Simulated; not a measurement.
# C2F2: geometry relaxation

C2F2, computed with r2SCAN/def2-SVP, RKS.

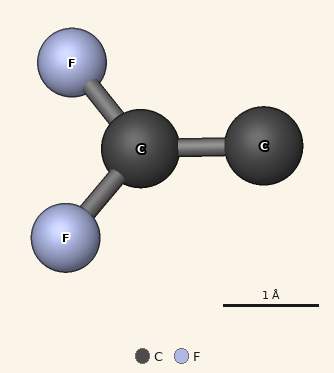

The structure as given in the input (ball-and-stick view, seen at a tilt). Bond lengths as drawn: C–C 1.30 Å and C–F 1.31 to 1.32 Å.

## Results in brief

| quantity | value |
| --- | --- |
| outcome | converged |
| total energy | −275.348245 hartree |
| basis functions | 56 |
| largest force | 0.005 eV/Å |
| SCF solution under orbital rotations | stable |
| dipole moment | 1.41 D |
| hardware | 1 thread of Arm Neoverse V1, 24 GiB of memory available, shared host |
| wall time | 11 s |
| peak memory | 0.1 GiB |

## The input
```yaml
crystal:
  periodic: [false, false, false]
  atoms:
    - {symbol: C, position_ang: [-0.028200, 0.912700, -0.014900]}
    - {symbol: C, position_ang: [0.163600, -0.366100, 0.124600]}
    - {symbol: F, position_ang: [1.043800, -0.911700, 0.932500]}
    - {symbol: F, position_ang: [-0.492600, -1.313200, -0.520300]}
basis:
  gaussian:
    orbitals: def2-SVP
hamiltonian:
  xc: {name: r2SCAN}
relax: {}
```

Run as:
```bash
dft run input.yaml --threads 1 --pin off --max-ram 3480MiB --events-out events.jsonl --progress --plain --runs-dir runs
```

## The program's output
```
The last accepted step is kept in runs//last_step.txt (removed where the run ends without a failure and the disk answers)
Functional definition: r2SCAN
  name "r2SCAN"
  parameter k0 = 0.174
  parameter k1 = 0.065
  parameter a1 = 4.9479
  exchange = r2scan_x(k0 = k0, k1 = k1, a1 = a1)
  correlation = r2scan_c
612 factors; their error is unknown
mean field evaluation 1: about -7491.2738 eV, gradient 2.3e1 eV
mean field evaluation 2: about -7490.3786 eV, gradient 2.8e1 eV
mean field evaluation 4: about -7492.5343 eV, gradient 1.8e0 eV
mean field evaluation 8: about -7492.4970 eV, gradient 3.7e-2 eV
mean field -7492.49704860 eV, -275.3441879390 hartree, gradient 4.1e-5 eV, S^2 0.000000; 0 other end points of the search recorded, 0 dependent functions left out
the calculation of the forces begins
reference -7492.49705246 eV, -275.3441880811 hartree; 15, 15 occupied and 41, 41 virtual orbitals, 612 factors
relax step   1: F+E_penalty+E_count = -7492.49704860 eV  Δ(F+E_penalty+E_count) = +0.000e0 eV  max|allowed force component| = 4.200e0 eV/Å  Δτ_max = 0.0000 Å  (26 SCF iters, accepted)
these checks for a lower state are left out or cut short: starts, cluster_reference, orbital_swaps, neighbouring_geometries, increment
612 factors; their error is unknown
mean field evaluation 16: about -7492.6127 eV, gradient 2.7e0 eV
mean field -7492.59407273 eV, -275.3477535100 hartree, gradient 1.4e-5 eV, S^2 0.000000; 0 other end points of the search recorded, 0 dependent functions left out
the calculation of the forces begins
reference -7492.59407661 eV, -275.3477536527 hartree; 15, 15 occupied and 41, 41 virtual orbitals, 612 factors
relax step   2: F+E_penalty+E_count = -7492.59407273 eV  Δ(F+E_penalty+E_count) = -9.702e-2 eV  max|allowed force component| = 1.336e0 eV/Å  Δτ_max = 0.0203 Å  (31 SCF iters, accepted)
these checks for a lower state are left out or cut short: starts, cluster_reference, orbital_swaps, neighbouring_geometries, increment
612 factors; their error is unknown
mean field -7492.60683626 eV, -275.3482225611 hartree, gradient 1.4e-5 eV, S^2 0.000000; 0 other end points of the search recorded, 0 dependent functions left out
the calculation of the forces begins
reference -7492.60684015 eV, -275.3482227040 hartree; 15, 15 occupied and 41, 41 virtual orbitals, 612 factors
relax step   3: F+E_penalty+E_count = -7492.60683626 eV  Δ(F+E_penalty+E_count) = -1.276e-2 eV  max|allowed force component| = 1.502e-1 eV/Å  Δτ_max = 0.0124 Å  (31 SCF iters, accepted)
these checks for a lower state are left out or cut short: starts, cluster_reference, orbital_swaps, neighbouring_geometries, increment
612 factors; their error is unknown
mean field evaluation 32: about -7492.6074 eV, gradient 1.9e-1 eV
mean field -7492.60742725 eV, -275.3482442795 hartree, gradient 1.4e-5 eV, S^2 0.000000; 0 other end points of the search recorded, 0 dependent functions left out
the calculation of the forces begins
reference -7492.60743114 eV, -275.3482444226 hartree; 15, 15 occupied and 41, 41 virtual orbitals, 612 factors
relax step   4: F+E_penalty+E_count = -7492.60742725 eV  Δ(F+E_penalty+E_count) = -5.910e-4 eV  max|allowed force component| = 1.218e-2 eV/Å  Δτ_max = 0.0043 Å  (32 SCF iters, accepted)
these checks for a lower state are left out or cut short: starts, cluster_reference, orbital_swaps, neighbouring_geometries, increment
612 factors; their error is unknown
mean field -7492.60743158 eV, -275.3482444388 hartree, gradient 1.4e-5 eV, S^2 0.000000; 0 other end points of the search recorded, 0 dependent functions left out
the calculation of the forces begins
reference -7492.60743547 eV, -275.3482445818 hartree; 15, 15 occupied and 41, 41 virtual orbitals, 612 factors
relax step   5: F+E_penalty+E_count = -7492.60743158 eV  Δ(F+E_penalty+E_count) = -4.333e-6 eV  max|allowed force component| = 4.924e-3 eV/Å  Δτ_max = 0.0006 Å  (33 SCF iters, accepted)
```

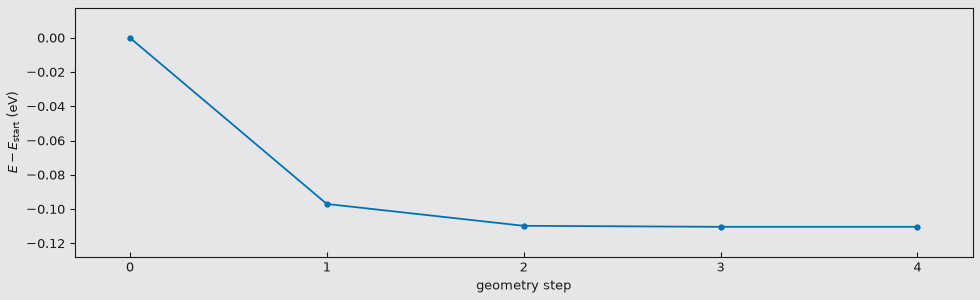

Progress of the relaxation, step by step (the first geometry is step 0 here and step 1 in the log).

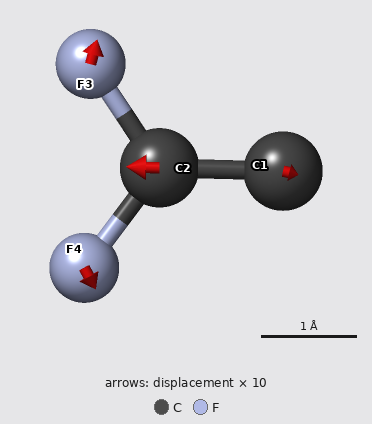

The starting structure with the displacements as red arrows, magnified 10 times (ball-and-stick view, seen on its broad side). The two geometries are laid on each other by the best rigid fit. The atom that moves furthest after the best rigid fit is C2 (0.036 Å). Largest moves by element: C 0.036 Å, F 0.027 Å. Distances before and after: C1–C2 1.301 → 1.353 Å, C2–F4 1.320 → 1.312 Å. Among the angles that change: F3–C2–F4 109.6° → 114.0°, C1–C2–F3 125.0° → 123.0°. The energy falls by 0.110 eV in 4 geometry steps. The largest force component goes from 4.2 to 0.0049 eV/Å. (Atoms are counted from 1 in the order of the input.)

```
612 factors; their error is unknown
mean field -7492.60743158 eV, -275.3482444388 hartree, gradient 1.5e-5 eV, S^2 0.000000; 1 other end points of the search recorded, 0 dependent functions left out
the calculation of the forces begins
reference -7492.60743547 eV, -275.3482445818 hartree; 15, 15 occupied and 41, 41 virtual orbitals, 612 factors
Total energy: -7492.60743547 eV, -275.3482445818 hartree
Atom 0 at    -0.033185     0.928260    -0.019068 Å, force    -0.000117     0.001061    -0.000080 eV/Å
Atom 1 at     0.168839    -0.401102     0.128421 Å, force     0.000935    -0.004924     0.000732 eV/Å
Atom 2 at     1.061495    -0.900809     0.949415 Å, force    -0.003572     0.001259    -0.003312 eV/Å
Atom 3 at    -0.510548    -1.304649    -0.536868 Å, force     0.002754     0.002604     0.002660 eV/Å
Dipole moment:     0.043943    -0.289186     0.032080 e Å
```

## Trajectory as extended XYZ (Å, eV, eV/Å), 5 frames, from step=1 to step=5
```
4
Properties=species:S:1:pos:R:3:forces:R:3 step=1 energy=-7492.49705
C    -0.0282    0.9127   -0.0149   -0.4887   3.1420  -0.3592
C     0.1636   -0.3661    0.1246    0.4819  -4.1996   0.3197
F     1.0438   -0.9117    0.9325    0.2425   0.4964   0.2429
F    -0.4926   -1.3132   -0.5203   -0.2357   0.5612  -0.2034
4
Properties=species:S:1:pos:R:3:forces:R:3 step=2 energy=-7492.59407
C    -0.0318    0.9305   -0.0178   -0.1190   0.7217  -0.0883
C     0.1663   -0.3861    0.1266    0.1289  -1.3357   0.0769
F     1.0533   -0.9097    0.9414    0.0698   0.2788   0.0748
F    -0.5011   -1.3130   -0.5283   -0.0797   0.3352  -0.0635
4
Properties=species:S:1:pos:R:3:forces:R:3 step=3 energy=-7492.60684
C    -0.0333    0.9318   -0.0184    0.0044  -0.0219  -0.0067
C     0.1690   -0.3982    0.1267   -0.0033  -0.1502   0.0217
F     1.0592   -0.9038    0.9478    0.0071   0.0777  -0.0007
F    -0.5083   -1.3081   -0.5342   -0.0081   0.0944  -0.0144
4
Properties=species:S:1:pos:R:3:forces:R:3 step=4 energy=-7492.60743
C    -0.0329    0.9287   -0.0188    0.0005  -0.0122   0.0000
C     0.1686   -0.4011    0.1282    0.0011   0.0111   0.0016
F     1.0612   -0.9008    0.9491    0.0043   0.0014   0.0040
F    -0.5102   -1.3051   -0.5366   -0.0059  -0.0003  -0.0056
4
Properties=species:S:1:pos:R:3:forces:R:3 step=5 energy=-7492.60743
C    -0.0332    0.9283   -0.0191   -0.0001   0.0011  -0.0001
C     0.1688   -0.4011    0.1284    0.0009  -0.0049   0.0007
F     1.0615   -0.9008    0.9494   -0.0036   0.0013  -0.0033
F    -0.5105   -1.3046   -0.5369    0.0028   0.0026   0.0027
```
